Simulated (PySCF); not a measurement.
## BH₃O₃ (charge +1): geometry relaxation

The run: geometry relaxation of BH₃O₃, charge +1, multiplicity 2. Method and program: PBE0-D3(BJ)/def2-SVP geometry optimisation, gas phase (PySCF 2.14.0).

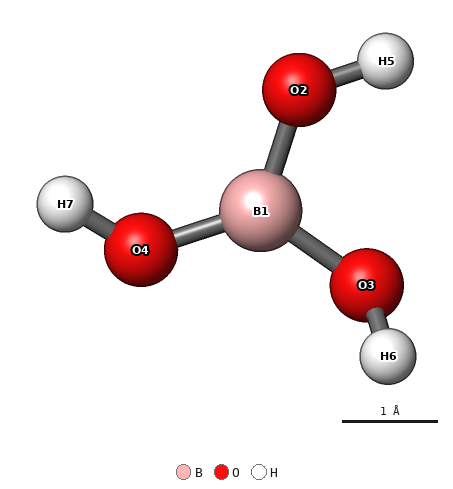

The starting structure (ball-and-stick view, seen on its broad side; atoms are numbered from 1 in the order of the input). Bond lengths as drawn: B–O 1.33 to 1.37 Å and H–O 0.95 to 0.96 Å.

The input
```
{"job": {"xc": "PBE0", "basis": "def2-SVP", "d3": "d3bj", "grid": 2, "kind": "geom", "shake": 0.01}, "charge": 1, "multiplicity": 2}
B      0.074471     0.011338    -0.146399
O      0.844940     0.138049     0.952545
O     -0.771725    -1.050961     0.048196
O      0.101060     0.810889    -1.204158
H      0.907059    -0.527857     1.647929
H     -1.726542    -1.016418     0.034900
H      0.601356     1.600956    -1.355862
```

The first line tells a small driver script what to run in PySCF; the rest is the geometry in Å.

Hardware: 1 CPU thread, shared host.

Command:
```bash
OMP_NUM_THREADS=1 python <driver script> task.json out
```

The program's output
```
step   0  E = -251.60790461  max force = 0.045055
step   1  E = -251.61029211  max force = 0.068274
step   2  E = -251.61481083  max force = 0.027959
step   3  E = -251.61666139  max force = 0.003800
step   4  E = -251.61739394  max force = 0.006665
step   5  E = -251.61763141  max force = 0.006994
step   6  E = -251.61780512  max force = 0.001251
step   7  E = -251.61785269  max force = 0.001454
step   8  E = -251.61787230  max force = 0.001511
step   9  E = -251.61787692  max force = 0.000687
step  10  E = -251.61787896  max force = 0.000585
step  11  E = -251.61787988  max force = 0.000399
optimisation converged
```

Trajectory as extended XYZ (Å, eV, eV/Å), 12 frames, from step=0 to step=11
```
7
Properties=species:S:1:pos:R:3:forces:R:3 step=0 energy=-6846.59982
B     0.0745    0.0113   -0.1464    0.5987   1.9850  -2.3168
O     0.8449    0.1381    0.9526   -0.0594   0.3903   0.9825
O    -0.7717   -1.0510    0.0482    0.7831  -0.9361   0.1784
O     0.1011    0.8109   -1.2042   -1.1180  -1.9209   0.7271
H     0.9071   -0.5279    1.6479    0.4691  -0.5310   0.3733
H    -1.7265   -1.0164    0.0349   -1.3424   0.2925  -0.0394
H     0.6014    1.6010   -1.3559    0.6689   0.7202   0.0948
7
Properties=species:S:1:pos:R:3:forces:R:3 step=1 energy=-6846.66478
B     0.1277    0.0660   -0.2195   -0.1616  -2.7458   3.5108
O     0.7438    0.1343    1.0310    0.0065   0.5941  -0.0516
O    -0.6868   -1.0712    0.0841   -0.2714   0.1111  -0.5863
O     0.0639    0.7761   -1.2401   -0.0691   1.8406  -2.5535
H     0.9117   -0.6091    1.6495    0.1136   0.0753  -0.3826
H    -1.6645   -0.9310    0.0792    0.2282   0.0329   0.1082
H     0.5352    1.6000   -1.4060    0.1539   0.0917  -0.0450
7
Properties=species:S:1:pos:R:3:forces:R:3 step=2 energy=-6846.78775
B     0.1170    0.0343   -0.1877   -0.0550  -0.9526   1.4377
O     0.7731    0.1539    1.0344   -0.3993   0.2147  -0.3351
O    -0.7276   -1.0923    0.0565    0.1882   0.2938  -0.1815
O     0.0572    0.7733   -1.2314   -0.0676   0.4732  -0.8038
H     0.9694   -0.5703    1.6620    0.1167  -0.0465  -0.2442
H    -1.6985   -0.9273    0.0363    0.0773   0.0307   0.0575
H     0.5404    1.5935   -1.3919    0.1398  -0.0133   0.0694
7
Properties=species:S:1:pos:R:3:forces:R:3 step=3 energy=-6846.83810
B     0.0892    0.0337   -0.1682   -0.0156  -0.1549   0.0544
O     0.7274    0.1806    1.0428   -0.1546   0.1954   0.0809
O    -0.7328   -1.0991    0.0556    0.0676   0.1724  -0.1328
O     0.0556    0.7758   -1.2328   -0.0779  -0.1013  -0.0484
H     1.0107   -0.5593    1.6126    0.1209  -0.0880  -0.0808
H    -1.7032   -0.9400    0.0371   -0.0216  -0.0100   0.0529
H     0.5841    1.5734   -1.3689    0.0811  -0.0137   0.0737
7
Properties=species:S:1:pos:R:3:forces:R:3 step=4 energy=-6846.85804
B     0.0633    0.0279   -0.1555   -0.0768   0.1158  -0.3427
O     0.6727    0.2102    1.0593    0.0054  -0.0205   0.2835
O    -0.7510   -1.1052    0.0326    0.0019   0.0243   0.0296
O     0.0562    0.7663   -1.2261    0.0009  -0.0772  -0.0091
H     1.0834   -0.5230    1.5573    0.0523  -0.0359   0.0011
H    -1.7224   -0.9509    0.0331   -0.0023  -0.0305   0.0401
H     0.6288    1.5399   -1.3225    0.0185   0.0239  -0.0024
7
Properties=species:S:1:pos:R:3:forces:R:3 step=5 energy=-6846.86450
B     0.0555    0.0355   -0.1620   -0.0950   0.1263  -0.3597
O     0.6384    0.2074    1.0719    0.0683   0.0199   0.2175
O    -0.7471   -1.1034    0.0285   -0.0349   0.0081  -0.0374
O     0.0650    0.7722   -1.2362    0.0433  -0.1304   0.1492
H     1.0915   -0.5238    1.5372    0.0166  -0.0110  -0.0003
H    -1.7201   -0.9635    0.0586    0.0148  -0.0231   0.0419
H     0.6477    1.5407   -1.3199   -0.0132   0.0102  -0.0113
7
Properties=species:S:1:pos:R:3:forces:R:3 step=6 energy=-6846.86923
B     0.0449    0.0455   -0.1716   -0.0457  -0.0350  -0.0371
O     0.6052    0.2039    1.0843    0.0324   0.0175   0.0313
O    -0.7461   -1.1018    0.0125   -0.0270   0.0192  -0.0520
O     0.0797    0.7762   -1.2446    0.0643  -0.0047   0.0577
H     1.0986   -0.5221    1.5178   -0.0127   0.0125  -0.0104
H    -1.7177   -0.9801    0.0964    0.0212  -0.0084   0.0309
H     0.6664    1.5435   -1.3166   -0.0325  -0.0010  -0.0204
7
Properties=species:S:1:pos:R:3:forces:R:3 step=7 energy=-6846.87052
B     0.0426    0.0463   -0.1777   -0.0316  -0.0317   0.0748
O     0.5908    0.2017    1.0873    0.0087  -0.0001  -0.0383
O    -0.7468   -1.1020    0.0004   -0.0056   0.0022  -0.0366
O     0.0901    0.7769   -1.2484    0.0459   0.0236  -0.0002
H     1.0983   -0.5205    1.5106   -0.0073   0.0107  -0.0020
H    -1.7146   -0.9864    0.1215    0.0106   0.0007   0.0164
H     0.6705    1.5491   -1.3156   -0.0207  -0.0053  -0.0141
7
Properties=species:S:1:pos:R:3:forces:R:3 step=8 energy=-6846.87105
B     0.0389    0.0478   -0.1797    0.0137  -0.0095   0.0777
O     0.5836    0.2008    1.0878   -0.0139  -0.0148  -0.0464
O    -0.7477   -1.1025   -0.0089   -0.0026  -0.0059  -0.0132
O     0.0966    0.7773   -1.2498    0.0088   0.0208  -0.0242
H     1.0991   -0.5188    1.5055    0.0005   0.0088   0.0031
H    -1.7120   -0.9920    0.1395   -0.0007   0.0022   0.0071
H     0.6726    1.5526   -1.3162   -0.0058  -0.0016  -0.0041
7
Properties=species:S:1:pos:R:3:forces:R:3 step=9 energy=-6846.87118
B     0.0381    0.0473   -0.1805    0.0194   0.0255   0.0353
O     0.5811    0.1998    1.0870   -0.0105  -0.0172  -0.0281
O    -0.7482   -1.1034   -0.0129   -0.0042  -0.0149  -0.0037
O     0.0980    0.7776   -1.2504   -0.0066  -0.0014  -0.0112
H     1.1011   -0.5168    1.5039    0.0027   0.0059   0.0043
H    -1.7106   -0.9938    0.1477   -0.0023   0.0021   0.0026
H     0.6716    1.5544   -1.3167    0.0015   0.0000   0.0008
7
Properties=species:S:1:pos:R:3:forces:R:3 step=10 energy=-6846.87123
B     0.0371    0.0476   -0.1805    0.0219   0.0301   0.0040
O     0.5805    0.1990    1.0860   -0.0067  -0.0117  -0.0086
O    -0.7483   -1.1043   -0.0151   -0.0065  -0.0140   0.0014
O     0.0969    0.7780   -1.2507   -0.0127  -0.0097  -0.0022
H     1.1043   -0.5147    1.5027    0.0023   0.0031   0.0018
H    -1.7095   -0.9956    0.1532   -0.0017   0.0009   0.0009
H     0.6700    1.5551   -1.3175    0.0034   0.0012   0.0026
7
Properties=species:S:1:pos:R:3:forces:R:3 step=11 energy=-6846.87126
B     0.0367    0.0480   -0.1807    0.0116   0.0205  -0.0138
O     0.5804    0.1981    1.0848   -0.0006  -0.0019   0.0057
O    -0.7480   -1.1055   -0.0163   -0.0047  -0.0091   0.0029
O     0.0942    0.7785   -1.2510   -0.0096  -0.0101   0.0040
H     1.1085   -0.5124    1.5013    0.0014  -0.0007  -0.0010
H    -1.7080   -0.9973    0.1587   -0.0004   0.0002   0.0001
H     0.6672    1.5556   -1.3186    0.0022   0.0011   0.0022
```

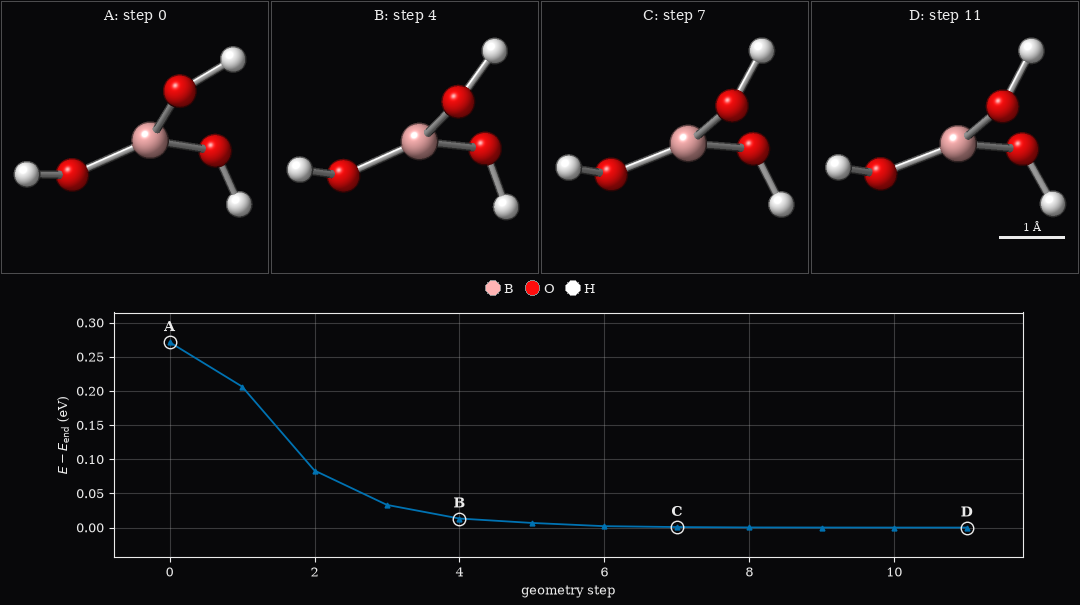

Frames of the relaxation (ball-and-stick view, seen at a tilt) above the curves, on which the letters mark them (steps are counted from 0).

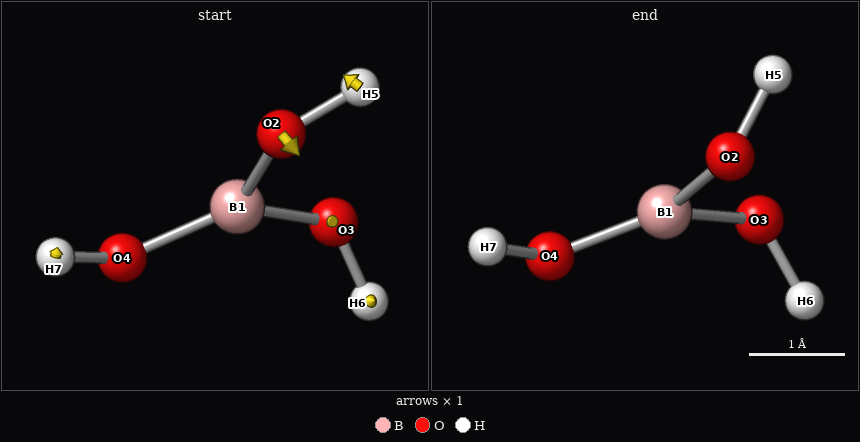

Before (left) and after (right) the relaxation, at one scale (ball-and-stick view, seen at a tilt). The yellow arrows give the displacements, at true length. After 11 geometry steps the energy has fallen by 0.271 eV. The largest force component goes from 2.3 to 0.021 eV/Å. O2 moves most after the best rigid fit: 0.31 Å. By element the largest moves are O 0.31 Å, H 0.23 Å, B 0.06 Å. Distances before and after: B1–O2 1.348 → 1.385 Å, B1–O3 1.372 → 1.405 Å, B1–O4 1.326 → 1.297 Å, O4–H7 0.947 → 0.968 Å. Among the angles that change: B1–O4–H7 129.9° → 122.4°, B1–O3–H6 125.9° → 118.5°, O2–B1–O4 125.6° → 132.5°. (Atoms are counted from 1 in the order of the input.)

Results in brief

- outcome: converged
- total energy: −251.617880 hartree
- ⟨S²⟩: 0.757
- point group: C1
- wall time: 54 s
- peak memory: 0.38 GiB

Hardware used: one thread of Arm Neoverse V1. The machine was shared with other jobs.
